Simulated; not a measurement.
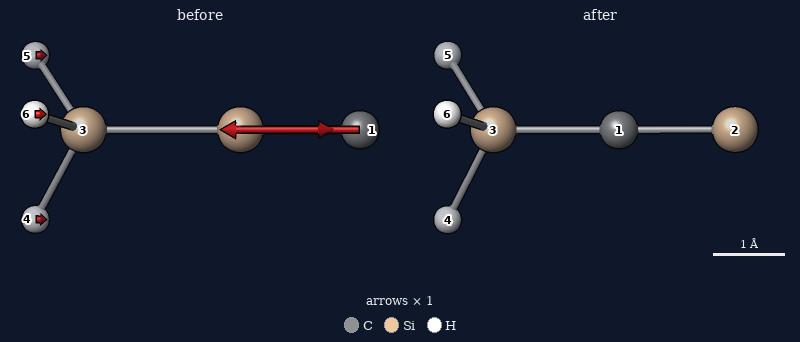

The structure of CH$_{3}$Si$_{2}$ (charge −1) before (left) and after (right) a relaxation, at one scale. The red arrows give the displacements, at their true length.

A ball-and-stick model, seen face on.

These are results of RKS PBE0-D4/def2-TZVPD, not measurements. (force threshold 0.005 eV/Å; at most 200 steps)

Question: What changed between the two?

Answer: C1 moves most after the best rigid fit: 2.00 Å. By element the largest moves are C 2.00 Å, Si 1.34 Å, H 0.18 Å. Among the contacts that change: C1–Si3 3.920 → 1.780 Å, Si2–Si3 2.226 → 3.427 Å, C1–Si2 1.695 → 1.647 Å, Si3–H4 1.521 → 1.510 Å. New bonds form: C1–Si3 (3.92 → 1.78 Å). Bonds break: Si2–Si3 (2.23 → 3.43 Å). After 31 accepted moves (32 points after the start) the energy has fallen by 69.9 kcal/mol. Largest force component: 1.4 eV/Å at the start, 0.0027 eV/Å at the end. The line search rejected the trial step at point 27 of the run, counted from 0. The forces were under the threshold at step 4 (counted from 0), but the run went on from there.

Cost: the PBE0-D4/def2-TZVPD relaxation behind this (6 atoms in its input) took 79 s of wall time on 2 threads of Arm Neoverse V2. Launch command: `dft run in.yaml --threads 2 --pin off --events-out ev --progress --plain --max-ram 4352MiB`. The host was shared, so the time is rough. The program was a development build.
